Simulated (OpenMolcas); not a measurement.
# singlet SiH3O+, step by step

Aim: the energy (UHF/STO-3G), then a single-point energy (CASSCF(2,2)/STO-3G), then a single-point energy (CASPT2(2,2)/STO-3G), then the energy (SC-NEVPT2(2,2)/STO-3G), then a single-point energy (MRCI(2,2)/STO-3G) of singlet SiH3O+. 

The results are computed with OpenMolcas 26.06.

1 further run of the same task is left out (it didn't finish).

## Step 1: Starting point

SiH3O+: 5 atoms, total charge +1, spin state singlet. SMILES of the parent species: `[O][SiH3]`. The coordinates come from a GFN2-xTB relaxation. That shape belongs to the parent species and isn't relaxed for this state.

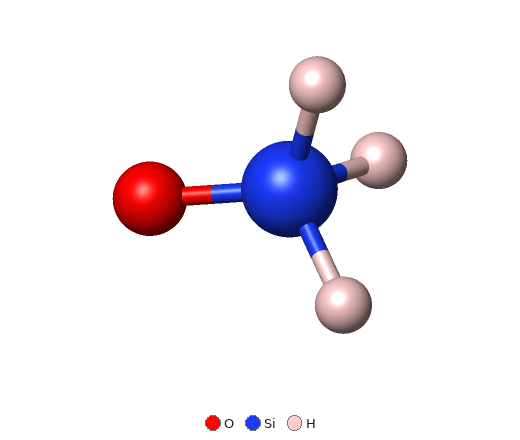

Viewed from a chosen angle; oxygen red, silicon blue, hydrogen pink.

## Step 2: The energy at UHF/STO-3G (run 1)

step1.inp

```
* H3OSi Hartree-Fock
>>> EXPORT MOLCAS_PRINT=2

&GATEWAY
  BasLib=$CurrDir
  Coord
  5
  bohr
  O     -2.67700493     0.50616314     1.30430787
  Si    -0.12443847     0.01481545     0.03754886
  H     -0.22799546    -0.45806961    -2.73535967
  H      1.29614425    -2.19068391     1.08268079
  H      1.73327570     2.12775603     0.31082215
  Basis=STO-3G
  Group=NoSym

&SEWARD

&SCF
  UHF
  Charge=1
  Scramble=0.25
  PrOrbitals=1 1
```

The basis set STO-3G is read from a file made from the Basis Set Exchange's data (not shown).

The run is started by

```sh
export MOLCAS_MEM=1860
pymolcas step1.inp > step1.log
```

What it wrote (excerpt; [...] marks lines left out):

```text
--- Start Module: gateway ---
[...]
--- Stop Module: gateway /rc=_RC_ALL_IS_WELL_ ---
--- Start Module: seward ---
[...]
      Basis functions           17
--- Stop Module: seward /rc=_RC_ALL_IS_WELL_ ---
--- Start Module: scf ---
[...]
       Convergence after 107 Iterations
[...]
::    Total SCF energy                               -360.8101844105
[...]
      Total spin, S                                     0.6264235921
[...]
      Total electronic charge=   24.000000
      Total            charge=    1.000000
[...]
      Dipole Moment (debye):
      Origin of the operator (angstrom)=   -0.4896    0.0899    0.2315
                   X=  3.7542E-02               Y= -2.1267E-02               Z= -3.5921E-02           Total=  5.6143E-02
      Center of Charge (angstrom)
[...]
--- Stop Module: scf /rc=_RC_ALL_IS_WELL_ ---
[...]
```

It took 3 s on 1 thread of Arm Neoverse V2, shared host; peak memory 0.37 GiB.

## Step 3: A single-point energy at CASSCF(2,2)/STO-3G (run 2)

step2.input

```
* H3OSi CASSCF
>>> EXPORT MOLCAS_PRINT=2

&GATEWAY
  BasLib
  $CurrDir
  Coord
  5
  bohr
  O     -2.67700493     0.50616314     1.30430787
  Si    -0.12443847     0.01481545     0.03754886
  H     -0.22799546    -0.45806961    -2.73535967
  H      1.29614425    -2.19068391     1.08268079
  H      1.73327570     2.12775603     0.31082215
  Basis
  STO-3G
  Group
  NoSym

&SEWARD

&RASSCF
  FileOrb
  $CurrDir/step1.UnaOrb
  Spin
  1
  Nactel
  2 0 0
  Inactive
  11
  Ras2
  2
  OrbListing
  Nothing
```

The basis set STO-3G is read from a file made from the Basis Set Exchange's data (not shown).

The run is started by

```sh
export MOLCAS_MEM=1860
pymolcas step2.input > step2.log
```

What it wrote (excerpt; [...] marks lines left out):

```text
--- Start Module: gateway ---
[...]
--- Stop Module: gateway /rc=_RC_ALL_IS_WELL_ ---
--- Start Module: seward ---
[...]
      Basis functions           17
--- Stop Module: seward /rc=_RC_ALL_IS_WELL_ ---
--- Start Module: rasscf ---
[...]
      Number of active orbitals                  2
[...]
      Spin quantum number                      0.0
[...]
      Active orbitals                            2
[...]
      Number of CSFs                             3
[...]
      Number of root(s) required                 1
[...]
      Convergence after 47 iterations
[...]
      printout of CI-coefficients larger than  0.05 for root  1
      energy=    -360.768128
      conf/sym  11     Coeff  Weight
             1  20   0.69776 0.48687
             3  02  -0.71633 0.51313
      Natural orbitals and occupation numbers for root  1
      sym 1:   0.973736   1.026264
      ************************************************************************************************************************
      *                                                    Final results                                                     *
[...]
::    RASSCF root number  1 Total energy:   -360.76812780
[...]
      Total electronic charge=   24.000000
      Total            charge=    1.000000
[...]
      Dipole Moment (debye):
      Origin of the operator (angstrom)=   -0.4896    0.0899    0.2315
                   X=  1.9493E-01               Y= -1.6760E-02               Z= -6.9630E-02           Total=  2.0767E-01
      Center of Charge (angstrom)
[...]
--- Stop Module: rasscf /rc=_RC_ALL_IS_WELL_ ---
[...]
```

It took 1.9 s on 1 thread of Arm Neoverse V2, shared host; peak memory 0.37 GiB.

## Step 4: A single-point energy at CASPT2(2,2)/STO-3G (run 3)

step3.inp

```
&GATEWAY
BasLib
$CurrDir
Coord
5
bohr
O     -2.67700493     0.50616314     1.30430787
Si    -0.12443847     0.01481545     0.03754886
H     -0.22799546    -0.45806961    -2.73535967
H      1.29614425    -2.19068391     1.08268079
H      1.73327570     2.12775603     0.31082215
Basis
STO-3G
Group
NoSym
&SEWARD
&RASSCF
FileOrb
$CurrDir/step2.RasOrb
Spin
1
Nactel
2 0 0
Inactive
11
Ras2
2
OrbListing
Nothing
&CASPT2
Imaginary
0.1
Frozen
6
```

The basis set STO-3G is read from a file made from the Basis Set Exchange's data (not shown).

The run is started by

```sh
export MOLCAS_MEM=1860
pymolcas step3.inp > step3.log
```

What it wrote (excerpt; [...] marks lines left out):

```text
--- Start Module: gateway ---
[...]
--- Stop Module: gateway /rc=_RC_ALL_IS_WELL_ ---
[...]
      Basis functions           17
[...]
--- Start Module: rasscf ---
[...]
      Number of active orbitals                  2
[...]
      Spin quantum number                      0.0
[...]
      Active orbitals                            2
[...]
      Number of CSFs                             3
[...]
      Number of root(s) required                 1
[...]
      Convergence after  4 iterations
[...]
      printout of CI-coefficients larger than  0.05 for root  1
      energy=    -360.768128
      conf/sym  11     Coeff  Weight
             1  20   0.69776 0.48687
             3  02  -0.71633 0.51313
      Natural orbitals and occupation numbers for root  1
      sym 1:   0.973737   1.026263
      ************************************************************************************************************************
      *                                                    Final results                                                     *
[...]
::    RASSCF root number  1 Total energy:   -360.76812780
[...]
      Total electronic charge=   24.000000
      Total            charge=    1.000000
[...]
      Dipole Moment (debye):
      Origin of the operator (angstrom)=   -0.4896    0.0899    0.2315
                   X=  1.9493E-01               Y= -1.6767E-02               Z= -6.9619E-02           Total=  2.0767E-01
      Center of Charge (angstrom)
[...]
--- Stop Module: rasscf /rc=_RC_ALL_IS_WELL_ ---
--- Start Module: caspt2 ---
[...]
 ###    WARNING: User changed nr of frozen orbitals.                         ###
 ###############################################################################
[...]
      E2 (Variational):          -0.0755713446
      Total energy:            -360.8436991467
[...]
      Reference weight:           0.93439
[...]
::    CASPT2 Root  1     Total energy:   -360.84369915
[...]
--- Stop Module: caspt2 /rc=_RC_ALL_IS_WELL_ ---
[...]
```

Wall time 1.4 s (1 thread of Arm Neoverse V2, shared host); peak memory 0.37 GiB.

## Step 5: The energy at SC-NEVPT2(2,2)/STO-3G (run 4)

step4.input

```
* H3OSi NEVPT2

&GATEWAY
 BasLib=$CurrDir
 Coord
 5
 bohr
 O     -2.67700493     0.50616314     1.30430787
 Si    -0.12443847     0.01481545     0.03754886
 H     -0.22799546    -0.45806961    -2.73535967
 H      1.29614425    -2.19068391     1.08268079
 H      1.73327570     2.12775603     0.31082215
 Basis=STO-3G
 Group=NoSym

&SEWARD

&RASSCF
 FileOrb=$CurrDir/step2.RasOrb
 Spin=1
 Nactel=2 0 0
 Inactive=11
 Ras2=2
 OrbListing=Nothing

&CASPT2
 SC-NEVPT2
 Frozen=6
```

The basis set STO-3G is read from a file made from the Basis Set Exchange's data (not shown).

The run is started by

```sh
export MOLCAS_MEM=1860
pymolcas step4.input > step4.log
```

What it wrote (excerpt; [...] marks lines left out):

```text
--- Start Module: gateway ---
[...]
--- Stop Module: gateway /rc=_RC_ALL_IS_WELL_ ---
[...]
      Basis functions           17
[...]
--- Start Module: rasscf ---
[...]
      Number of active orbitals                  2
[...]
      Spin quantum number                      0.0
[...]
      Active orbitals                            2
[...]
      Number of CSFs                             3
[...]
      Number of root(s) required                 1
[...]
      Convergence after  4 iterations
[...]
      printout of CI-coefficients larger than  0.05 for root  1
      energy=    -360.768128
      conf/sym  11     Coeff  Weight
             1  20   0.69776 0.48687
             3  02  -0.71633 0.51313
      Natural orbitals and occupation numbers for root  1
      sym 1:   0.973737   1.026263
      ************************************************************************************************************************
      *                                                    Final results                                                     *
[...]
::    RASSCF root number  1 Total energy:   -360.76812780
[...]
      Total electronic charge=   24.000000
      Total            charge=    1.000000
[...]
      Dipole Moment (debye):
      Origin of the operator (angstrom)=   -0.4896    0.0899    0.2315
                   X=  1.9493E-01               Y= -1.6767E-02               Z= -6.9619E-02           Total=  2.0767E-01
      Center of Charge (angstrom)
[...]
--- Stop Module: rasscf /rc=_RC_ALL_IS_WELL_ ---
--- Start Module: caspt2 ---
[...]
 ###    WARNING: User changed nr of frozen orbitals.                         ###
 ###############################################################################
[...]
      E2 (Variational):          -0.0624599091
[...]
      E2 (Variational):          -0.0624552993
      Total energy:            -360.8305831013
[...]
      Reference weight:           0.96598
[...]
::    SC-NEVPT2 Root  1     Total energy:   -360.83058310
[...]
--- Stop Module: caspt2 /rc=_RC_ALL_IS_WELL_ ---
[...]
```

Wall time 1.4 s (1 thread of Arm Neoverse V2, shared host); peak memory 0.37 GiB.

## Step 6: A single-point energy at MRCI(2,2)/STO-3G (run 5)

step5.input

```
* H3OSi MRCI
>>> EXPORT MOLCAS_PRINT=2

&GATEWAY
 BASLIB
 $CurrDir
 COORD
 5
 bohr
 O     -2.67700493     0.50616314     1.30430787
 Si    -0.12443847     0.01481545     0.03754886
 H     -0.22799546    -0.45806961    -2.73535967
 H      1.29614425    -2.19068391     1.08268079
 H      1.73327570     2.12775603     0.31082215
 BASIS
 STO-3G
 GROUP
 NoSym

&SEWARD

&RASSCF
 FILEORB
 $CurrDir/step2.RasOrb
 SPIN
 1
 NACTEL
 2 0 0
 INACTIVE
 11
 RAS2
 2
 ORBLISTING
 Nothing

&MOTRA
 LUMORB
 FROZEN
 6

&GUGA
 ELECTRONS
 12
 SPIN
 1
 INACTIVE
 5
 ACTIVE
 2
 CIALL
 1

&MRCI
 SDCI
```

The basis set STO-3G is read from a file made from the Basis Set Exchange's data (not shown).

The run is started by

```sh
export MOLCAS_MEM=1860
pymolcas step5.input > step5.log
```

What it wrote (excerpt; [...] marks lines left out):

```text
--- Start Module: gateway ---
[...]
--- Stop Module: gateway /rc=_RC_ALL_IS_WELL_ ---
[...]
      Basis functions           17
[...]
      Number of active orbitals                  2
[...]
      Spin quantum number                      0.0
[...]
      Active orbitals                            2
[...]
      Number of CSFs                             3
[...]
      Number of root(s) required                 1
[...]
      Convergence after  4 iterations
[...]
      printout of CI-coefficients larger than  0.05 for root  1
      energy=    -360.768128
      conf/sym  11     Coeff  Weight
             1  20   0.69776 0.48687
             3  02  -0.71633 0.51313
      Natural orbitals and occupation numbers for root  1
      sym 1:   0.973737   1.026263
      ************************************************************************************************************************
      *                                                    Final results                                                     *
[...]
::    RASSCF root number  1 Total energy:   -360.76812780
[...]
      Dipole Moment (debye):
      Origin of the operator (angstrom)=   -0.4896    0.0899    0.2315
                   X=  1.9493E-01               Y= -1.6767E-02               Z= -6.9619E-02           Total=  2.0767E-01
      Center of Charge (angstrom)
[...]
      *** WARNING: Default frozen orbitals is overwritten by user input.
      *** Default values:   3
[...]
--- Start Module: guga ---
[...]
--- Stop Module: guga /rc=_RC_ALL_IS_WELL_ ---
--- Start Module: mrci ---
[...]
       (But an ACPF correction will be computed)
       USE THE DEFAULT ACPF G-VALUE GFAC=  0.16666666666666666
[...]
                      CI ENERGY:  -360.87129069
[...]
                ACPF CORRECTION:    -0.01596662
[...]
      Total electronic charge=   24.000000
      Total            charge=    1.000000
[...]
     ACPF CORRECTION:     -0.01596662
[...]
  CI State   1     Total energy:   -360.87129069     QDav:     -0.01977197     QACPF:     -0.01596662
[...]
--- Stop Module: mrci /rc=_RC_ALL_IS_WELL_ ---
[...]
```

Run time: 1.4 s. Hardware: 1 thread of Arm Neoverse V2, shared host; peak memory 0.37 GiB.

## Step 7: Summary of results

| quantity | value |
| --- | --- |
| run 1, UHF/STO-3G: total energy | -360.81018 Eh |
| run 1, UHF/STO-3G: HOMO energy | -18.88 eV |
| run 1, UHF/STO-3G: LUMO energy | -6.60 eV |
| run 1, UHF/STO-3G: HOMO–LUMO gap | 12.28 eV |
| run 1, UHF/STO-3G: ⟨S²⟩ | 1.019 |
| run 2, CASSCF(2,2)/STO-3G: total energy | -360.76813 Eh |
| run 3, CASPT2(2,2)/STO-3G: total energy | -360.84370 Eh |
| run 4, SC-NEVPT2(2,2)/STO-3G: total energy | -360.83058 Eh |
| run 5, MRCI(2,2)/STO-3G: total energy | -360.87129 Eh |

What this shows: ⟨S²⟩ (run 1, UHF/STO-3G) is 1.02 where a pure singlet has 0.00: the reference is spin-contaminated. Mulliken charges (run 1, UHF/STO-3G) run from +0.01 on H5 to +0.80 on Si2. Mulliken charges (run 2, CASSCF(2,2)/STO-3G) run from +0.02 on H3 to +0.80 on Si2; they depend strongly on the basis. Mulliken charges (run 4, SC-NEVPT2(2,2)/STO-3G) of the CASSCF density run from +0.02 on H3 to +0.80 on Si2; they depend strongly on the basis. Mulliken charges (run 5, MRCI(2,2)/STO-3G) of the CASSCF density run from +0.02 on H3 to +0.80 on Si2.
